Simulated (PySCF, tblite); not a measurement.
**C₃H₁₁GeN: geometry, infrared bands and NMR shifts**

Wanted: the infrared bands and NMR shifts of C₃H₁₁GeN (`CC(C)[NH][GeH3]`), by calculation.

Computed with tblite 0.8.0 and PySCF 2.14.0, with density-fitted response routines of our own, on a single molecule in the gas phase. Atoms are numbered from 0 throughout.

### Step 1. The starting structure

16 atoms, charge 0, multiplicity 1; geometry from: force field or distance geometry start.

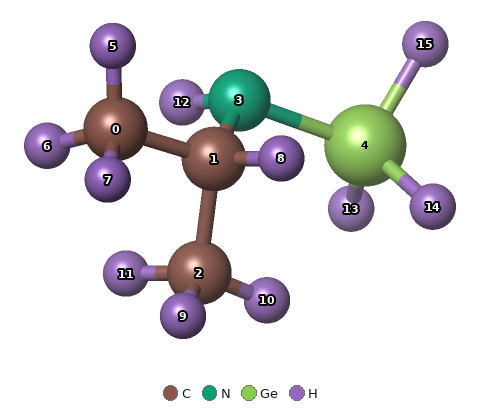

The starting geometry (carbon brown, nitrogen teal, germanium green, hydrogen purple), atoms numbered.

### Step 2. Relaxing the molecule with GFN2-xTB

Job settings and geometry (Å):

```
{"job": {"kind": "relax", "xc": "GFN2-xTB", "basis": "xTB"}, "charge": 0, "multiplicity": 1}
C     -1.745700     0.966800    -0.248800
C     -0.473000     0.367200     0.241700
C     -0.671600    -1.154700     0.121200
N      0.704000     0.736700    -0.501600
Ge     2.239600    -0.082100     0.220800
H     -1.714700     2.076600    -0.292200
H     -2.016100     0.592600    -1.262300
H     -2.550600     0.610000     0.437200
H     -0.280900     0.551300     1.312600
H     -1.552100    -1.410600     0.729500
H      0.249100    -1.682600     0.406100
H     -0.975900    -1.315200    -0.941800
H      0.626000     0.518600    -1.500700
H      2.767500    -1.239800    -0.640600
H      2.067200    -0.575500     1.651900
H      3.319600     1.049600     0.255600
```

Launch:

```
OMP_NUM_THREADS=1 python probes_run.py task.json out
```

This one command runs all jobs of the session in turn.

What it wrote:

```text
step      E/eV     max force
  0    -458.80210    1.638
  1    -458.94448    0.783
  2    -459.01835    0.606
  3    -459.05947    0.540
  4    -459.09468    0.507
  5    -459.11667    0.395
  6    -459.13322    0.346
  7    -459.15152    0.366
  8    -459.16815    0.367
  9    -459.18113    0.354
 10    -459.19301    0.357
 11    -459.20520    0.298
 12    -459.21748    0.401
 13    -459.22900    0.314
 14    -459.23810    0.200
 15    -459.24519    0.190
 16    -459.25147    0.230
 17    -459.25644    0.182
 18    -459.25958    0.129
 19    -459.26194    0.137
 20    -459.26483    0.182
 21    -459.26882    0.219
 22    -459.27287    0.149
 23    -459.27565    0.145
 24    -459.27749    0.132
 25    -459.27919    0.150
 26    -459.28120    0.149
 27    -459.28352    0.109
 28    -459.28580    0.131
 29    -459.28777    0.139
 30    -459.28935    0.115
 31    -459.29076    0.086
 32    -459.29232    0.089
 33    -459.29420    0.119
 34    -459.29628    0.132
 35    -459.29824    0.114
 36    -459.29989    0.110
 37    -459.30131    0.094
 38    -459.30264    0.106
 39    -459.30376    0.080
 40    -459.30460    0.065
 41    -459.30533    0.070
 42    -459.30619    0.078
 43    -459.30718    0.087
 44    -459.30820    0.081
 45    -459.30918    0.070
 46    -459.31026    0.084
 47    -459.31160    0.088
 48    -459.31331    0.109
 49    -459.31544    0.122
 50    -459.31793    0.123
 51    -459.32007    0.176
 52    -459.32238    0.146
 53    -459.32438    0.127
 54    -459.32700    0.090
 55    -459.32852    0.101
 56    -459.33118    0.131
 57    -459.33343    0.122
 58    -459.33558    0.117
 59    -459.33692    0.096
 60    -459.33754    0.085
 61    -459.33854    0.066
 62    -459.33940    0.055
 63    -459.34046    0.054
 64    -459.34116    0.060
 65    -459.34176    0.052
 66    -459.34224    0.036
 67    -459.34261    0.035
 68    -459.34284    0.034
 69    -459.34312    0.038
 70    -459.34339    0.039
 71    -459.34368    0.046
 72    -459.34395    0.046
 73    -459.34424    0.041
 74    -459.34455    0.043
 75    -459.34488    0.049
 76    -459.34524    0.048
 77    -459.34565    0.041
 78    -459.34610    0.055
 79    -459.34658    0.050
 80    -459.34702    0.057
 81    -459.34754    0.058
 82    -459.34800    0.040
 83    -459.34819    0.031
 84    -459.34831    0.023
 85    -459.34844    0.034
 86    -459.34857    0.032
 87    -459.34869    0.019
 88    -459.34877    0.016
 89    -459.34881    0.016
 90    -459.34885    0.016
 91    -459.34892    0.016
 92    -459.34902    0.019
 93    -459.34915    0.021
 94    -459.34923    0.013
 95    -459.34927    0.012
 96    -459.34929    0.010
 97    -459.34931    0.011
 98    -459.34935    0.012
 99    -459.34939    0.010
```

Step by step: (not every step is listed)

```csv
step,energy from step 0 (eV),largest force (eV/Å)
0,0.0000,1.6381
1,-0.1424,0.7831
2,-0.2163,0.6056
3,-0.2574,0.5395
4,-0.2926,0.5074
5,-0.3146,0.3948
6,-0.3311,0.3461
7,-0.3494,0.3657
8,-0.3661,0.3671
16,-0.4494,0.2296
24,-0.4754,0.1319
32,-0.4902,0.0887
40,-0.5025,0.0655
48,-0.5112,0.1087
56,-0.5291,0.1313
64,-0.5391,0.0599
72,-0.5419,0.0462
80,-0.5449,0.0570
88,-0.5467,0.0157
94,-0.5471,0.0135
95,-0.5472,0.0116
96,-0.5472,0.0103
97,-0.5472,0.0108
98,-0.5473,0.0121
99,-0.5473,0.0098
```

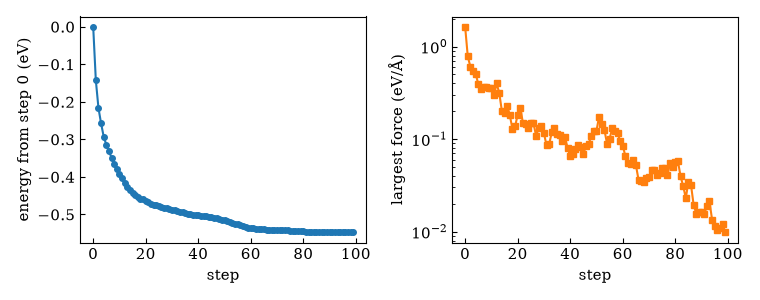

Energy and force, step by step.

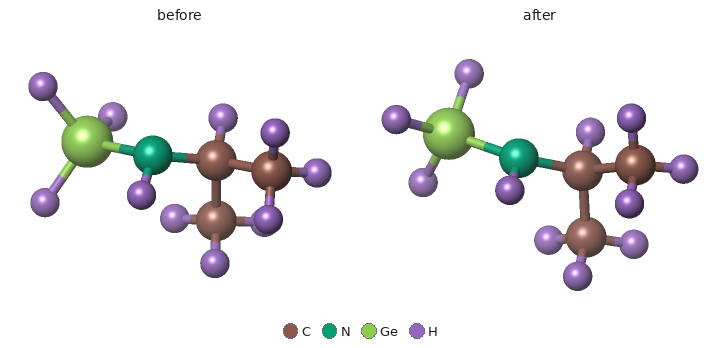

The geometry before (left) and after (right).

Close pairs (by a distance rule), those that changed most:

```csv
bond,before (Å),after (Å),change (Å)
N3–Ge4,1.884,1.804,-0.080
Ge4–H15,1.565,1.492,-0.072
C0–C1,1.490,1.527,+0.037
Ge4–H14,1.524,1.494,-0.030
C0–H7,1.116,1.087,-0.029
C2–H11,1.117,1.089,-0.028
C0–H6,1.114,1.089,-0.025
Ge4–H13,1.537,1.512,-0.025
```

The next job starts from the end point, and lists it.

### Step 3. Harmonic vibrations with GFN2-xTB

Job settings and geometry (Å):

```
{"job": {"kind": "ir", "xc": "GFN2-xTB", "basis": "xTB"}, "charge": 0, "multiplicity": 1}
C     -1.670432     1.035479    -0.126244
C     -0.521556     0.108338     0.263974
C     -0.854594    -1.342616    -0.085694
N      0.705453     0.564251    -0.365108
Ge     2.341964     0.113221     0.245803
H     -1.411033     2.066448     0.100679
H     -1.871757     0.955637    -1.193269
H     -2.572998     0.772045     0.419320
H     -0.359829     0.178233     1.346897
H     -1.759098    -1.661889     0.426343
H     -0.034128    -1.993566     0.214756
H     -1.004387    -1.446131    -1.159413
H      0.601013     0.580758    -1.371796
H      2.720272    -1.349039     0.180073
H      2.379078     0.534418     1.678516
H      3.304434     0.893359    -0.586248
```

What it wrote:

```text
mode    cm-1     km/mol
  1      68.5      0.24
  2     132.5      0.62
  3     167.2      0.56
  4     200.8      0.01
  5     236.6      0.22
  6     304.4      6.77
  7     386.9      7.17
  8     439.9     12.87
  9     528.2     45.56
 10     555.1    177.87
 11     559.2     91.82
 12     707.5    109.01
 13     777.3    262.26
 14     824.6    216.89
 15     860.3    124.30
 16     892.3      2.84
 17     942.4      2.82
 18     969.2      0.40
 19     998.1      7.69
 20    1118.0     58.40
 21    1137.7     17.33
 22    1176.2     68.47
 23    1259.7      1.19
 24    1311.2      9.62
 25    1368.6     57.42
 26    1396.7      7.23
 27    1410.3      5.16
 28    1487.4      1.23
 29    1489.6      0.14
 30    1495.9      2.72
 31    1501.6      3.18
 32    1892.0    341.06
 33    2024.0    343.36
 34    2083.1    467.69
 35    2903.6     52.77
 36    3006.9     41.08
 37    3016.4     10.51
 38    3022.0     70.58
 39    3032.4      6.80
 40    3039.5     63.58
 41    3043.8     27.05
 42    3384.4      8.89
```

The strongest bands and the atoms that carry them (share of the mass-weighted mode):

| cm⁻¹ | km/mol | atoms |
| --- | --- | --- |
| 555 | 177.9 | H13 34 %, N3 30 %, H14 12 % |
| 708 | 109.0 | N3 41 %, H12 21 % |
| 777 | 262.3 | H14 45 %, H15 39 %, H13 11 % |
| 825 | 216.9 | H15 47 %, H13 27 %, H14 24 % |
| 860 | 124.3 | H13 47 %, H14 36 %, H15 14 % |
| 1892 | 341.1 | H13 94 % |
| 2024 | 343.4 | H14 56 %, H15 39 % |
| 2083 | 467.7 | H15 58 %, H14 41 % |

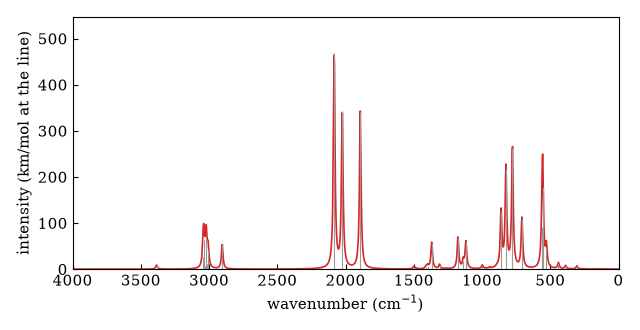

The infrared spectrum from these modes, unscaled. Lines are broadened to a width of 14 cm⁻¹ (Lorentzian).

### Step 4. Shielding tensors: PBE0/pcSseg-1

The job, as its differences from that of step 3:

```diff
@@ -1,2 +1,2 @@
-{"job": {"kind": "ir", "xc": "GFN2-xTB", "basis": "xTB"}, "charge": 0, "multiplicity": 1}
+{"job": {"kind": "nmr", "xc": "PBE0", "basis": "pcSseg-1"}, "charge": 0, "multiplicity": 1}
 C     -1.670432     1.035479    -0.126244
```

With the program's defaults for keys left out, this is: GIAO PBE0/pcSseg-1 NMR shielding, non-relativistic, gas phase.

What it wrote:

```text
coarse grid: 55272 points
cycle   1  E = -2251.8855432530  dE = -3.586e-01  |g| = 9.363e-01  |ddm| = 3.439e+00
cycle   2  E = -2251.8329027791  dE =  5.264e-02  |g| = 1.017e+00  |ddm| = 1.123e+00
cycle   3  E = -2251.9644711189  dE = -1.316e-01  |g| = 1.550e-01  |ddm| = 7.791e-01
cycle   4  E = -2251.9690647030  dE = -4.594e-03  |g| = 5.790e-02  |ddm| = 1.665e-01
cycle   5  E = -2251.9696796533  dE = -6.150e-04  |g| = 6.856e-03  |ddm| = 5.037e-02
cycle   6  E = -2251.9696893800  dE = -9.727e-06  |g| = 1.939e-03  |ddm| = 8.340e-03
final grid: 116752 points
cycle   7  E = -2251.9696412242  dE =  2.367e-07  |g| = 2.221e-03  |ddm| = 3.535e-03
cycle   8  E = -2251.9696406829  dE =  5.413e-07  |g| = 2.697e-03  |ddm| = 3.794e-03
cycle   9  E = -2251.9696423637  dE = -1.681e-06  |g| = 1.215e-04  |ddm| = 2.094e-03
cycle  10  E = -2251.9696423666  dE = -2.953e-09  |g| = 1.553e-05  |ddm| = 1.185e-04
cycle  11  E = -2251.9696423666  dE = -3.911e-11  |g| = 3.846e-06  |ddm| = 1.496e-05
converged SCF energy = -2251.9696423666

GIAO shielding tensors (ppm)
atom      isotropic    diamagn.    paramagn.     s11        s22        s33       span
  0 C      157.500     246.809     -89.309    137.351    148.061    187.088     49.737
  1 C      135.151     242.896    -107.745    117.720    128.949    158.783     41.064
  2 C      158.291     249.206     -90.915    140.194    149.918    184.760     44.566
  3 N      226.881     325.857     -98.976    188.260    211.192    281.192     92.933
  4 Ge    1482.045    2756.127   -1274.082   1352.866   1422.217   1671.050    318.184
  5 H       30.210      29.831       0.380     26.154     28.184     36.293     10.140
  6 H       30.895      30.694       0.202     28.075     29.095     35.516      7.442
  7 H       30.507      29.722       0.785     26.161     27.897     37.463     11.302
  8 H       28.976      32.636      -3.660     25.272     28.847     32.808      7.536
  9 H       30.564      30.726      -0.163     26.290     27.840     37.561     11.272
 10 H       30.100      31.531      -1.431     25.242     30.017     35.042      9.800
 11 H       31.123      31.557      -0.434     28.836     28.869     35.662      6.826
 12 H       32.509      35.457      -2.948     23.395     32.683     41.450     18.055
 13 H       26.932      29.109      -2.177     19.572     22.739     38.484     18.912
 14 H       27.576      29.595      -2.019     20.820     23.279     38.630     17.809
 15 H       27.535      28.961      -1.427     20.603     22.788     39.213     18.610
```

Wall time 38 s (1 thread of Arm Neoverse N1, shared host); peak memory 0.75 GiB.

Shifts follow as δ = σ(reference) − σ, with reference shieldings (ppm) from runs at the same level and on the same kind of geometry: ¹H TMS 31.72, ¹³C TMS 186.9, ¹⁵N NH3 267.7, ⁷³Ge GeMe4 1331. The references are single molecules in the gas phase, so shifts against H2O, NH3, PH3, H3PO4 or CFCl3 are not on the usual liquid scales and can be off by tens of ppm. Atoms listed in one row are averaged.

| atoms | environment | σ (ppm) | δ (ppm) |
| --- | --- | --- | --- |
| C1 | sp3 CH bonded to N | 135.2 | 51.8 |
| C0, C2 | methyl carbon | 157.9 | 29.0 |
| H13, H14, H15 | hydrogen on a germanium bonded to N | 27.35 | 4.37 |
| H8 | hydrogen on an sp3 CH bonded to N | 28.98 | 2.74 |
| H5, H6, H7, H9, H10, H11 | hydrogen on a methyl carbon | 30.57 | 1.15 |
| H12 | hydrogen on a nitrogen bonded to C, Ge | 32.51 | -0.79 |
| N3 | nitrogen bonded to C, Ge, H | 226.9 | 40.8 |
| Ge4 | germanium bonded to N, 3 H | 1482 | -151 |

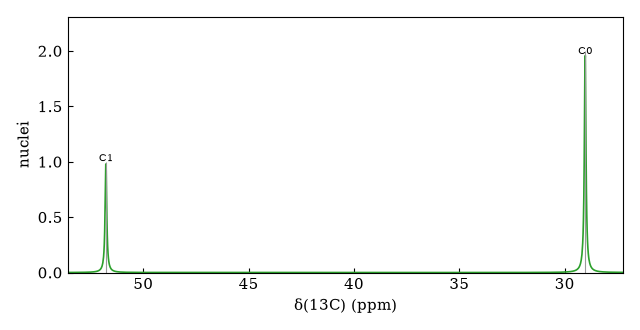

¹³C lines at the computed shifts, without couplings. Lines are broadened to a width of 0.09 ppm (Lorentzian).

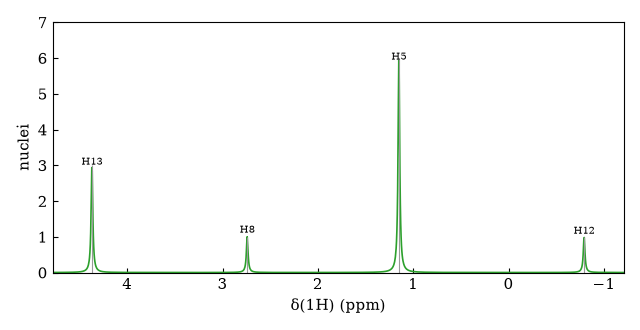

¹H lines at the computed shifts, without couplings. Lines are broadened to a width of 0.02 ppm (Lorentzian).

Charges from the same density, by scheme (e):

```
 atoms  Mulliken    IAO  Hirshfeld  ESP fit
C0, C2     -0.21  -0.43      -0.13    -0.63
    C1     -0.15   0.02       0.02     0.58
    N3     -0.70  -0.64      -0.24    -0.82
   Ge4      0.44   0.61       0.34     0.42
```

IAO charges:

C0 -0.42; C1 0.02; C2 -0.43; N3 -0.64; Ge4 0.61; H5 0.15; H6 0.13; H7 0.14; H8 0.13; H9 0.14; H10 0.14; H11 0.13; H12 0.24; H13 -0.13; H14 -0.10; H15 -0.10

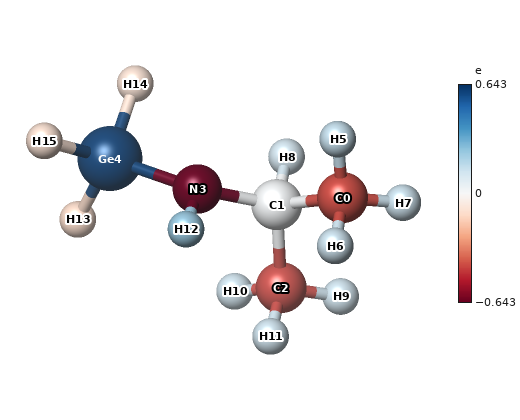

IAO charges, as colours on the atoms.

Mayer bond orders: C0–C1 1.04, C1–C2 1.02, C1–N3 0.93, N3–Ge4 0.92.

### Step 5. Outcome

| quantity | value |
| --- | --- |
| strongest single infrared mode (GFN2-xTB) | 2083 cm⁻¹, 468 km/mol |
| zero-point energy (GFN2-xTB) | 81.7 kcal/mol |
| ¹³C shifts against TMS (PBE0/pcSseg-1, means over atoms taken as alike) | 51.8, 29.0 ppm |
| ¹H shifts against TMS (PBE0/pcSseg-1, means over atoms taken as alike) | 4.37, 2.74, 1.15, -0.79 ppm |
| ¹⁵N shifts against NH3 (PBE0/pcSseg-1) | 40.8 ppm |
| ⁷³Ge shifts against GeMe4 (PBE0/pcSseg-1) | -151 ppm |

**Reading.** The optimisation took 99 steps and gained 0.547 eV; among the close pairs (by a distance rule), N3–Ge4 changed most, from 1.884 to 1.804 Å. No mode is imaginary among the 42: a minimum at this level. The strongest single mode, at 2083 cm⁻¹, moves mainly H15 and H14. Unscaled tight-binding wavenumbers are off by several per cent, some by more. Its intensities can rank the bands wrongly. C1 (sp3 CH bonded to N) lies farthest downfield among carbon, at 51.8 ppm; pulled downfield by the heteroatom. At PBE0/pcSseg-1: Shielding is most anisotropic at Ge4 (span 318 ppm, paramagnetic term -1274 ppm). Spin-orbit coupling is left out, which matters for shieldings and couplings at and beside the heavy atoms.
